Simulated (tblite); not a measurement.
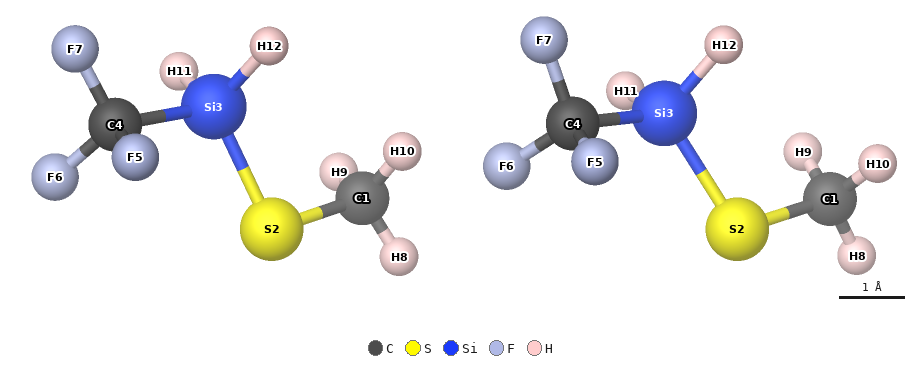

Two geometries of C2H5F3SSi, drawn at one scale. One is the start of a relaxation, the other its converged end. Style: ball-and-stick. Shown at a tilt.

All numbers below come from GFN2-xTB geometry optimisation, gas phase (tblite). 

### Which of the two is the end point?

The left one is the relaxed one. Over 74 geometry steps the energy falls by 8.98 kcal/mol. The atom that moves furthest after the best rigid fit is H9 (0.41 Å). Largest moves by element: H 0.41 Å, F 0.21 Å, Si 0.18 Å, C 0.13 Å, S 0.09 Å. Near-neighbour distances that change, for instance: Si3–C4 1.856 → 1.933 Å, C4–F7 1.392 → 1.350 Å, C4–F5 1.382 → 1.344 Å, C1–H9 1.120 → 1.084 Å. Bond angles that change, for instance: S2–Si3–C4 113.7° → 106.0°, C1–S2–Si3 105.1° → 99.2°, S2–C1–H9 104.3° → 109.7°. Among other motions, groups turn about C1–S2 by about 20°.

Run time: the GFN2-xTB geometry optimisation behind this (12 atoms in its input) needed 0.7 s of wall time on one thread of Arm Neoverse N1, with a peak memory of 0.18 GiB. The host was shared with other jobs, which can slow a run.
